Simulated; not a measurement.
**C$_{2}$H$_{10}$GaNO (SMILES [CH3][Ga-]([CH3])([NH3+])[OH]): density, localisation and related maps**

The calculation's input:

```
crystal:
  periodic: [false, false, false]
  atoms:
    - {symbol: C, position_ang: [-1.953399, 0.598088, -0.022520]}
    - {symbol: Ga, position_ang: [0.008651, 0.387475, 0.094117]}
    - {symbol: C, position_ang: [1.006843, -0.160479, 1.717851]}
    - {symbol: N, position_ang: [0.360316, -1.214965, -1.309508]}
    - {symbol: O, position_ang: [0.928228, 1.497803, -1.062224]}
    - {symbol: H, position_ang: [-2.288558, 1.435425, 0.594657]}
    - {symbol: H, position_ang: [-2.260827, 0.808925, -1.050116]}
    - {symbol: H, position_ang: [-2.484711, -0.293415, 0.322221]}
    - {symbol: H, position_ang: [2.052392, -0.387148, 1.491393]}
    - {symbol: H, position_ang: [0.999940, 0.636936, 2.465739]}
    - {symbol: H, position_ang: [0.561321, -1.043126, 2.184958]}
    - {symbol: H, position_ang: [0.955876, -1.968020, -0.987687]}
    - {symbol: H, position_ang: [0.867234, -0.662100, -1.996936]}
    - {symbol: H, position_ang: [-0.463961, -1.612226, -1.743586]}
    - {symbol: H, position_ang: [1.688955, 1.926026, -0.669159]}
basis:
  gaussian: {orbitals: def2-TZVPP}
hamiltonian: {xc: pbe0, dispersion: d4}
output: {orbitals: {seedname: orbitals}}
```

Run with:

```sh
dft run in.yaml --threads 4 --pin off --events-out ev --progress --plain --max-ram 11315MiB
```

Geometry: PBE0-D4/def2-TZVP.

These are results of RKS PBE0-D4/def2-TZVPP, not measurements.

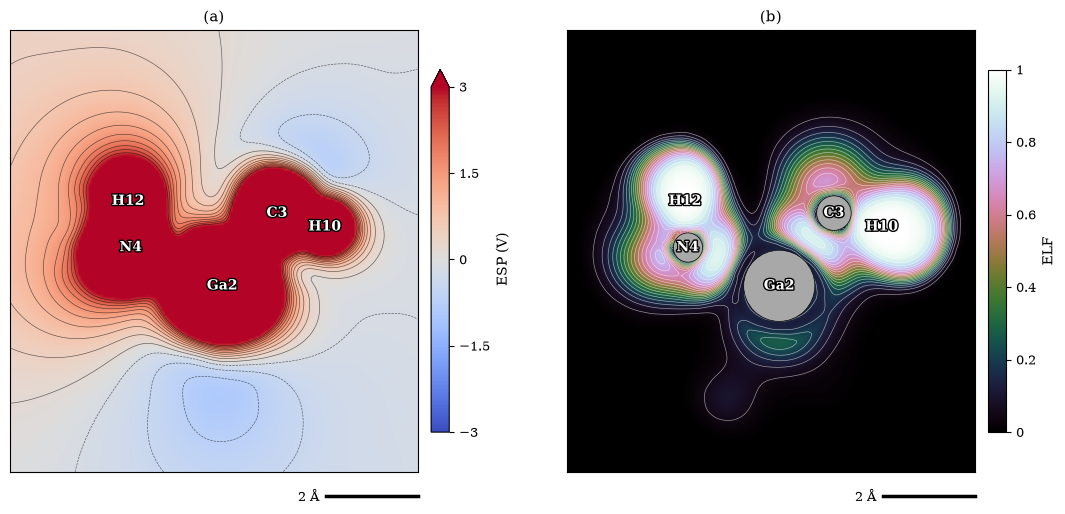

Figure 1. (a) molecular electrostatic potential; (b) ELF on the plane of atoms C3, Ga2 and N4. Grey discs cover the atomic cores in the ELF map.

Describe what can be read from this map.

- Atoms in the plane: Ga, C, N and H.
- C–Ga (1.98 Å): the ELF peaks at about 0.90 in the valence shell of C, 0.7 Å from its nucleus, and is about 0.55 at the midpoint.
- Ga–N (2.16 Å): the ELF peaks at about 0.95 in the valence shell of N, 0.6 Å from its nucleus, and is about 0.30 at the midpoint.
- N–H (1.01 Å): the ELF climbs to about 1 towards the hydrogen, as it does in any bond to H (a covalent bond by its length).
- C–H (1.09 Å): the ELF climbs to about 1 towards the hydrogen; a covalent bond by its length.
- In this plane, outside the dense part of the molecule, the potential is most negative (−0.9 V) near C1, which lies off the plane.

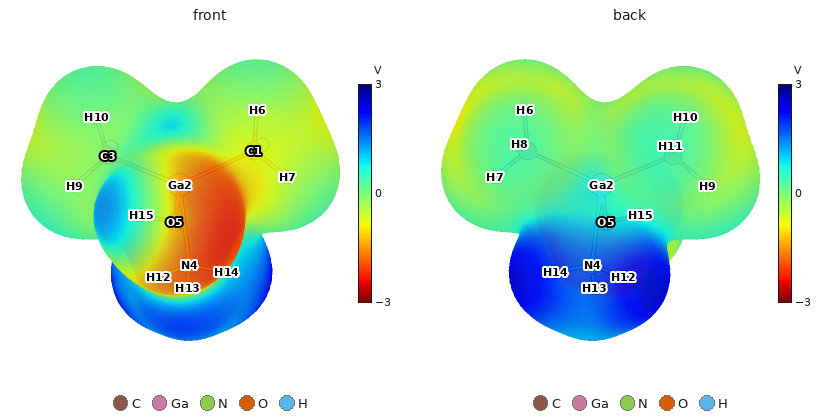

Figure 2. The molecular electrostatic potential painted on the density surface at 0.002 e/bohr³, seen from the front and from behind; the colour scale runs from red (negative) to blue (positive).

Where is the surface potential most negative and most positive?

The most negative region (about −2.2 V, or −51 kcal/mol for a unit charge) lies over O5, the most positive (about +2.5 V, or +58 kcal/mol for a unit charge) over H12 and H14. O5 is a likely acceptor of a hydrogen bond.

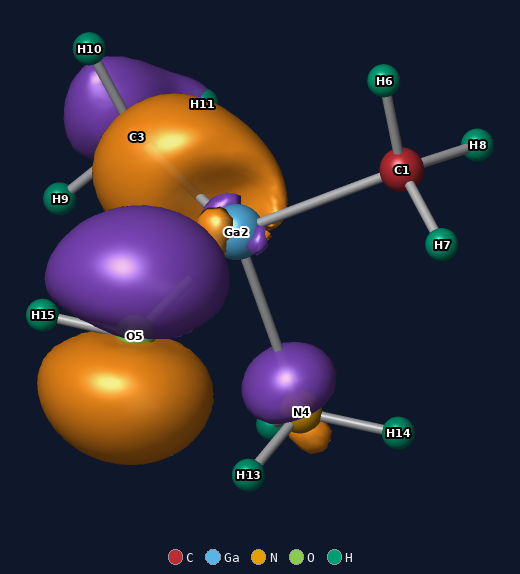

Figure 3. The HOMO−1 at ±0.15 Å⁻³ᐟ² (orange and purple are the two phases), seen at a tilt.

What is the character of this orbital?

By Hirshfeld shares it lies mainly on O5 (about 55 %), C3 (about 15 %) and Ga2 (about 10 %). Its energy is −7.50 eV.

The PBE0-D4/def2-TZVPP single point behind this (15 atoms in its input) took 4.9 s of wall time on 4 threads of Intel Xeon Platinum 8259CL. The host was shared with other jobs. The program was a development build.
